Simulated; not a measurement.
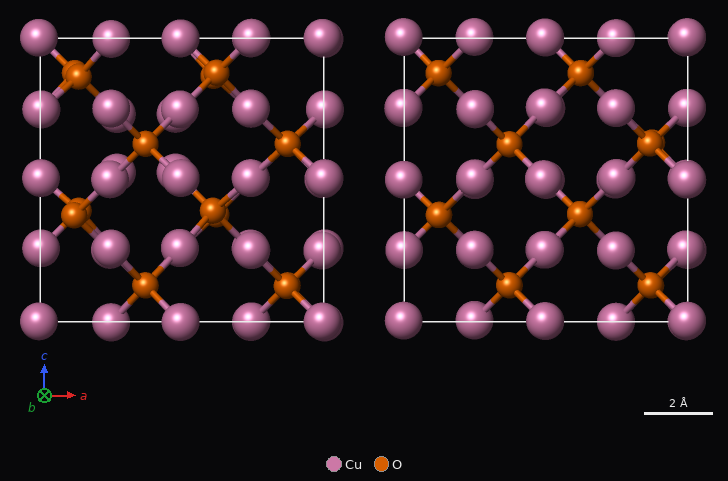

Two geometries of a defect cell of composition Cu$_{32}$O$_{15}$, drawn at one scale. One is the start of a relaxation, the other its converged end. Style: ball-and-stick. Shown: the cell of the calculation (origin shifted), along the b axis.

The calculation used DFT, PBEsol, PAW, plane waves. Set-up: plane-wave cutoff 420 eV; k-point mesh 1 × 1 × 1; mesh shifted by (0.25, 0.25, 0.25); collinear spin; atoms relaxed in a fixed cell; force threshold 0.03 eV/Å; at most 80 steps.

> Which geometry has the lower energy?

The left one is the relaxed one. The energy falls by 2.012 eV per cell of the calculation in 4 geometry steps. The largest force component goes from 1.8 to 0.0083 eV/Å. The atom that moves furthest is a Cu atom (0.36 Å along [−1 1 1]). By element the largest moves are Cu 0.36 Å, O 0.20 Å. The cell doesn't change. Near-neighbour distances that change, for instance: Cu–Cu 3.024 → 2.464 Å, Cu–Cu 3.004 → 2.461 Å, Cu–Cu 2.988 → 2.465 Å, Cu–O 1.769 → 1.958 Å. Among the angles between lasting bonds that change: Cu–O–Cu 108.0° → 113.0°, Cu–O–Cu 112.3° → 107.7°, Cu–O–Cu 109.1° → 113.4°. The program noted that the starting moments weren't kept.

Limits of the set-up: the periodic images lie only 8.4 Å apart, so the values are limited by the cell's size.

Run time: the PBEsol relaxation behind this (47 atoms in its input) took 8.3 s of wall time on one NVIDIA H100 GPU, with 4 threads of AMD EPYC 7R13. Command: `dft run in.yaml --threads 4 --pin off --max-ram 42750MiB --runs-dir r --events-out ev --progress --plain --backend cuda --devices 0, --max-vram 37GiB`. The host was shared with other jobs. The program was a development build.
